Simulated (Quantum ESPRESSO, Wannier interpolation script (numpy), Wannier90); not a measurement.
# Berry curvature and Hall response of 2H NiF2 monolayer, part 3 of 3

Wanted: a Wannier model of 2H NiF2 monolayer with spin–orbit coupling, checked against the run, and its Hall response.

Quantum ESPRESSO and Wannier90; PBE, plane waves, spinors with spin–orbit coupling; Wannier interpolation.

So far. Step 3 (Relaxation): Over 8 geometries the lattice constant goes from 2.574 to 2.765 Å and the thickness between the outer atoms from 2.69 to 2.52 Å; the total force ends at 5.0e-4 eV/Å. Step 4 (The state with spin–orbit coupling): The run ends ferromagnetic, in the typed pattern.

## (11) Sums over the zone

Level of this step: Wannier interpolation of PBE plane-wave DFT on spinors with spin-orbit coupling, PseudoDojo norm-conserving fully relativistic potentials; rigid bands, intrinsic parts; majority spin along the axis (Wannier interpolation script (numpy)).

The Berry curvature peaks sharply where spin–orbit coupling splits states near the Fermi energy, so the sum is repeated on finer meshes, and a temperature smooths the occupation step.

A script takes Wannier90's subspace and gauge as they are, with no iterations of its own, and reads the exact spin matrices. Pairs of states closer than 0.02 eV are damped in the spin and orbital sums (the key broadening serves the optics alone). Meshes are rounded to multiples of the Wannier mesh, and the results are averaged over the point group, which imposes its zeros and equalities. The cell holds 15.3 Å along the normal, vacuum included. Logs give S/cm of that cell; tables and results give the sheet's conductance, and components with a current or field along the normal have no meaning. The axis is that of the majority spin, which the programs print as a positive magnetization.

berry.in reads:

```
seed = w
model = wannier90
reduce_mesh = true
fermi_energy = -2.65423
temperature = 100
threads = 4
electrons = 24
moments = -0.000 0.000 1.598  -0.000 0.000 0.174  0.000 -0.000 0.174
meshes = 66 66 1  144 144 1  216 216 1
outer_window = -26.83 27.75
frozen_window = -26.83 0.35
broadening = 0.1
plane = -0.5 -0.5 -0.0  1 0 0  0 1 0
plane_points = 61
node_window = 0.2
node_mesh = 14
filled_bands = 24
```

Command:

```console
$ python berry.py berry.in
```

The program printed:

```text
Wannier interpolation of Berry-phase quantities

 bands 94, functions 28, k-points 36 (6 6 1), neighbours 8
 states in the outer window: 68 to 93; frozen: 26 to 28
 subspace: Omega_I = 12.2975 A^2 [...]; least singular value of the projections 3.57e-01; [...]; share on the trial orbitals 0.9667
 total spread 16.1697 A^2
   n      centre (A)                     spread (A^2)
   1    0.0000    0.0000    7.6700     1.7063
   2    0.0000    0.0000    7.6700     1.7375
   3    0.0000    0.0000    7.6700     0.4301
   4    0.0000    0.0000    7.6700     0.4476
   5    0.0000    0.0003    7.6700     0.3965
   6    0.0000    0.0024    7.6700     0.4239
[...]
sums are averaged over 12 operations of the point group (6 with time reversal)
 Fermi level of the model for 24 electrons at 100 K: -2.6393 eV (+15 meV from the typed one)
 model ready after 2 s

 anomalous Hall conductivity at the Fermi level (S/cm)
   mesh            T = 0: yz          zx          xy    |  T: yz          zx          xy       seconds   points summed
   66   66    1          0.0         0.0        11.1  |         0.0         0.0        29.8       1.7      4356
  144  144    1          0.0         0.0        11.9  |         0.0         0.0        29.7       1.7      3924
  216  216    1          0.0         0.0        12.1  |         0.0         0.0        29.8       3.5      8460
 mesh 66 66 1: spin Hall z:xy x:yz y:zx      11.3      -2.6      -1.2; orbital      59.9    -122.4      26.6; Nernst   0.000   0.000  -0.482
 mesh 144 144 1: spin Hall z:xy x:yz y:zx      11.3      -2.6      -1.2; orbital      60.0    -122.4      26.6; Nernst   0.000   0.000  -0.480
 mesh 216 216 1: spin Hall z:xy x:yz y:zx      11.3      -2.6      -1.2; orbital      60.1    -122.4      26.8; Nernst   0.000   0.000  -0.482
 largest part removed by the averaging on the shifted mesh 66 66 1 (noise of model and mesh): ahc 0, shc 0, ohc 0

 at the Fermi level, T = 100 K: states below 24.000, density of states 3.004 /eV a cell
 anomalous Nernst conductivity yz zx xy (A/(m K)):     0.000     0.000    -0.482
 plasma energies xx yy zz (eV):    0.606    0.606    0.000
 spin moment of the model (muB):    0.000    0.000    1.991
 orbital moment about the atoms (muB):   0.0000   0.0000   0.1630
 spin Hall conductivity ((hbar/e) S/cm); rows current, columns field
   x         0.0        0.0        0.0
             0.0        0.0       -2.6
             0.0        1.2        0.0
   y         0.0        0.0        2.6
             0.0        0.0        0.0
            -1.2        0.0        0.0
   z         0.0       11.3        0.0
           -11.3        0.0        0.0
             0.0        0.0        0.0
 orbital (atom-centred) Hall conductivity ((hbar/e) S/cm); rows current, columns field
   x         0.0        0.0        0.0
             0.0        0.0     -122.4
             0.0      -26.8        0.0
   y         0.0        0.0      122.4
             0.0        0.0        0.0
            26.8        0.0        0.0
   z         0.0       60.1        0.0
           -60.1        0.0        0.0
             0.0        0.0        0.0
[...]
curvature map on 61 x 61 points: largest |Omega| x y z (A^2)        0.0        0.0        4.7

 touching points of neighbouring bands within 0.2 eV: 0 found (0 s; the search isn't exhaustive)
    k (fractional)              lower band  E-EF (eV)  Chern number

 hybrid Wannier centres of the lowest 24 bands of the model
   normal  place   least direct gap (eV)   Chern number
   b3      0.0          0.191                  0

 done after 12 s
```

Wall time 12 s (4 threads of Intel Xeon Platinum 8488C (Sapphire Rapids), shared host); peak memory 0.25 GiB.

The model follows the run's bands within 1.5 eV of the Fermi energy to 0.7 meV r.m.s. and 2.3 meV at worst, inside the 50 and 400 meV that were set as limits.

On the meshes from coarse to fine the Hall conductance at 100 K reads 0.118, 0.117 and 0.118 e²/h. The value is small, and the last step changes it by about 6.1e-4.

On the meshes from coarse to fine the spin Hall component z:xy at 100 K reads 0.045, 0.045 and 0.045 (hbar/e) e²/h. The value is small.

Hybrid Wannier centre against k along the second vector; 7 of 24 lines; values in fraction of the first vector:

```csv
k along the second vector,1,2,3,4,5,6,7
0.0,0,0.004,0.005,0.266,0.32,0.32,0.32
0.2,0,0,0.004,0.005,0.269,0.307,0.32
0.4,0,0,0,0.004,0.006,0.251,0.303
0.6,0,0,0,0.004,0.006,0.251,0.303
0.8,0,0,0.004,0.005,0.268,0.308,0.32
1.0,0,0.004,0.005,0.266,0.32,0.32,0.32
```

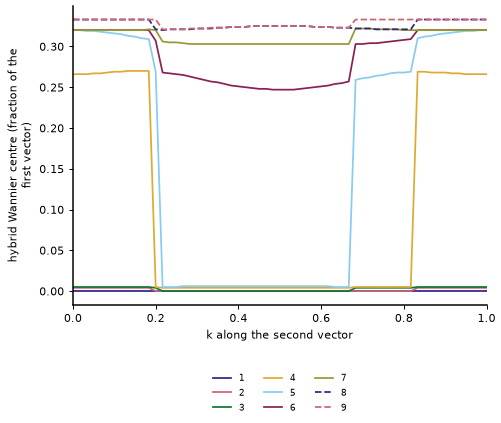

Hybrid Wannier centre, plotted against k along the second vector.

The flow of the hybrid Wannier centres of the lowest 24 bands gives Chern number 0; the Fermi energy cuts bands, so no quantised response follows.

T = 100 K, mesh [216, 216, 1]. Anomalous Hall conductivity, xy against shift of the Fermi energy, zero at the neutral filling:

| shift of the Fermi energy (eV) | anomalous Hall conductivity, xy (e²/h) |
| --- | --- |
| -1.50 | -0.476 |
| -1.25 | -0.377 |
| -1.00 | -0.089 |
| -0.75 | -0.032 |
| -0.50 | -0.992 |
| -0.25 | 0.036 |
| 0.00 | 0.118 |
| 0.25 | 0.246 |
| 0.50 | -0.039 |
| 0.75 | 0 |

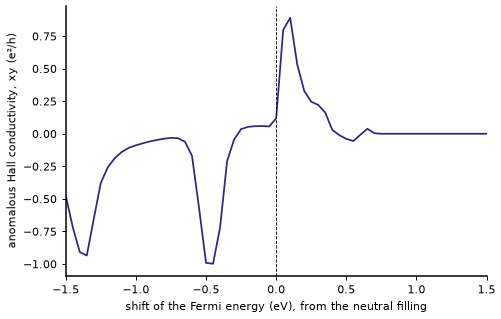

Anomalous Hall conductivity, xy against shift of the Fermi energy.

T = 100 K, mesh [216, 216, 1]. Table of spin Hall conductivity, z:xy by shift of the Fermi energy, zero at the neutral filling:

```
shift of the Fermi energy (eV)  spin Hall conductivity, z:xy ((hbar/e) e²/h)
                          -1.4                                        -0.384
                          -1.2                                        -0.101
                          -1.0                                        -0.043
                          -0.8                                         -0.02
                          -0.6                                       -0.0910
                          -0.4                                        -0.366
                          -0.2                                         0.014
                           0.0                                        0.0450
                           0.2                                         0.158
                           0.4                                         0.014
                           0.6                                      -0.00800
                           0.8                                        -0.002
                           1.0                                        -0.002
                           1.2                                        -0.002
                           1.4                                        -0.002
```

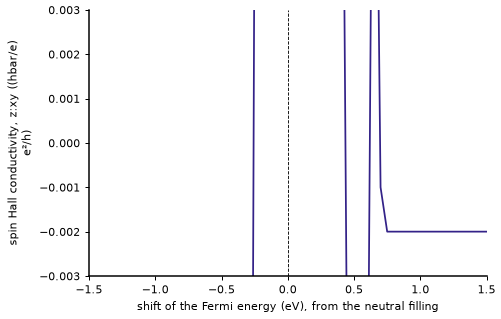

Spin Hall conductivity, z:xy, plotted against shift of the Fermi energy. Below 1 eV the curve runs off the scale.

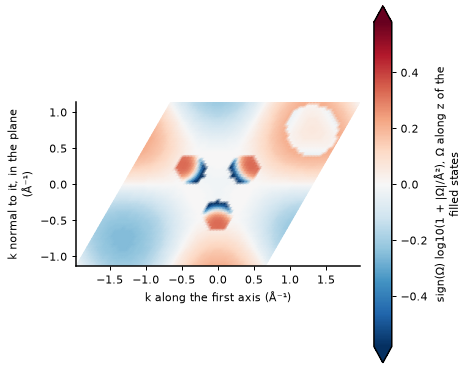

Sign(Ω) log10(1 + |Ω|/Å²), Ω along z of the filled states over k along [1.0, 0.0, 0.0] and k along [0.0, 1.0, 0.0].

## (12) Spin Hall conductivity by postw90

postw90 gives one component by its own formula, as a check of size and sign.

w.win reads:

```
(the same file with)
berry = true
berry_task = shc
shc_method = qiao
berry_kmesh = 66 66 1
shc_alpha = 1
shc_beta = 2
shc_gamma = 3
kubo_adpt_smr = false
kubo_smr_fixed_en_width = 0.02
fermi_energy_min = -3.6542
fermi_energy_max = -1.6542
fermi_energy_step = 0.1
```

Command:

```console
$ OMP_NUM_THREADS=1 mpirun -n 4 postw90.x w > shc.out
```

The program printed:

```text
[excerpt: banners, tables of k-points and intermediate centres left out]
                                    SYSTEM
                                    ------
                              Lattice Vectors (Ang)
                    a_1     2.765305   0.000000   0.000000
                    a_2    -1.382652   2.394824   0.000000
                    a_3     0.000000   0.000000  15.340000
                   Unit Cell Volume:     101.58790  (Ang^3)
                        Reciprocal-Space Vectors (Ang^-1)
                    b_1     2.272149   1.311826  -0.000000
                    b_2     0.000000   2.623652   0.000000
                    b_3     0.000000  -0.000000   0.409595
 *----------------------------------------------------------------------------*
 |   Site       Fractional Coordinate          Cartesian Coordinate (Ang)     |
 +----------------------------------------------------------------------------+
 | ni   1   0.00000   0.00000   0.50000   |    0.00000   0.00000   7.67000    |
 | f    1   0.33333   0.66667   0.58224   |   -0.00000   1.59655   8.93150    |
 | f    2   0.33333   0.66667   0.41776   |   -0.00000   1.59655   6.40850    |
 *----------------------------------------------------------------------------*
 *-------------------------------- POSTW90 -----------------------------------*
 |  Number of Wannier Functions               :                28             |
 |  Number of electrons per state             :                 1             |
 |  Scissor shift applied to conduction bands :             0.000             |
 |  Number of valence bands                   :       not defined             |
 |  Fermi energy     :      21 steps from   -3.654 to   -1.654 eV             |
 |  Output verbosity (1=low, 5=high)          :                 1             |
[... cut ...]
 | Completeness relation is fully satisfied [Eq. (B1), PRB 56, 12847 (1997)]  |
 +----------------------------------------------------------------------------+
 |                  b_k Vectors (Ang^-1) and Weights (Ang^2)                  |
 |                  ----------------------------------------                  |
 |            No.         b_k(x)      b_k(y)      b_k(z)        w_b           |
 |            ---        --------------------------------     --------        |
 +----------------------------------------------------------------------------+
 |                           b_k Directions (Ang^-1)                          |
 |                           -----------------------                          |
 |            No.           x           y           z                         |
 |            ---        --------------------------------                     |
 +----------------------------------------------------------------------------+
 Reading restart information from file w.chk :
 written on   at 02:55:23 ... done
 Reading overlaps from w.mmn in get_AA_R
 Computed and read Wannier centres different. This can happen for guiding_centres=T
 Reading spin matrices from w.spn in get_SS_R : Created
 Reading spin matrices from w.spn in get_SHC_R : Created
 Reading overlaps from w.mmn in get_SHC_R
 Properties calculated in module  b e r r y
   * Spin Hall Conductivity
     Qiao's SHC (Phys.Rev.B 98.214402)
     Fermi energy scan
 Calculation started
   k-points       wall      diff
 Interpolation grid: 66 66 1
 Using fixed smearing
       fixed smearing width    0.020 eV
 Output data files related to Spin Hall conductivity:
   * w-shc-fermiscan.dat
 All done: postw90 exiting
```

T = 0 K, mesh [66, 66, 1]. Spin Hall conductivity, z:xy against shift of the Fermi energy, zero at the Fermi energy typed for the model:

| shift of the Fermi energy (eV) | spin Hall conductivity, z:xy ((hbar/e) e²/h) |
| --- | --- |
| -1.000 | -0.046 |
| -0.900 | -0.03 |
| -0.800 | -0.02 |
| -0.700 | -0.017 |
| -0.600 | -0.067 |
| -0.500 | -0.501 |
| -0.400 | -0.502 |
| -0.300 | -0.051 |
| -0.200 | 0.014 |
| -0.100 | 0.018 |
| 0.000 | 0.005 |
| 0.100 | 0.429 |
| 0.200 | 0.177 |
| 0.300 | 0.112 |
| 0.400 | 0.027 |
| 0.500 | -0.015 |
| 0.600 | -0.027 |
| 0.700 | 0.002 |
| 0.800 | 0 |
| 0.900 | 0 |
| 1.000 | 0 |

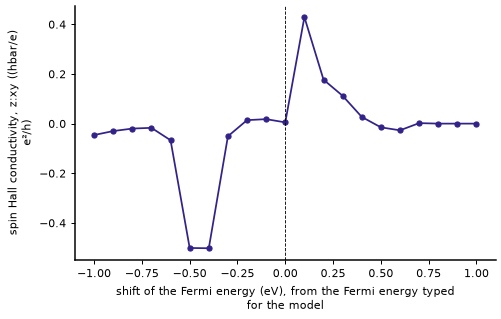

Spin Hall conductivity, z:xy against shift of the Fermi energy.

The scan is centred on the Fermi energy typed for the model. At zero temperature and on this coarse mesh it is a rough check: at zero shift it gives 0.005 against 0.045 from the script's dense sum.

## (13) Outcome

- state: ferromagnetic
- anomalous Hall conductivity at 100 K, σ_xy: 0.118 e²/h
- anomalous Nernst conductivity at 100 K: -0.74 nA/K, in doubt
- spin Hall conductivity z:xy (spin:current,field) at 100 K: 0.045 (hbar/e) e²/h
- Wannier functions: 28, miss along the path 0.7 meV r.m.s. near the Fermi energy
- index from the hybrid centres: Chern number 0

In words: At 100 K the intrinsic Hall conductivity of the sheet is 0.118 e²/h. The spin Hall conductivity z:xy is 0.045 (hbar/e) e²/h. Within ±1.0 eV this spin Hall component is largest in size, about -0.50, with the Fermi energy shifted by -0.45 eV, and it changes sign in that range; away from zero shift the mesh wasn't checked. The flow of the hybrid Wannier centres of the lowest 24 bands gives Chern number 0; the Fermi energy cuts bands, so no quantised response follows. In doubt: the Nernst value (not checked against a second model). A shift of the Fermi energy by ±0.1 eV moves the largest component between 0.056 and 0.89 e²/h, so doping, disorder or another functional can change it much. The curvature on the map reaches about 4.7 Å². In the results only the spin Hall component with the spin along the moments is given; where spin–orbit splittings are small, it also hangs on the damping of close pairs (0.02 eV here). Only the intrinsic part is computed; wherever there are carriers, scattering adds side-jump and skew parts of either sign. The typed magnetic state was kept; it was not shown to be the lowest, and a real sample may order otherwise. Without a Hubbard U, semilocal functionals describe the d shells of such compounds poorly.

[Logs and program files are shortened in this print: banners, set-up blocks, solver, clock and traceback lines can be left out without a mark of their own.]

[Logs are printed without paths, hosts, clocks, repeated set-up lines and the standing remarks that a program may print on its own settings, such as how far it seeks lower states.]

[Hosts, paths, dates, database ids (printed as entryN), source tags and the programs' standing remarks are cut or masked in the printed files.]

[Where a cell is said to come from a database of computed structures, the database is the Materials Project.]

[Lattice constants of own cells that a recipe calls measured were typed without a cited source.]

[This study's Quantum ESPRESSO runs used version 7.5.]
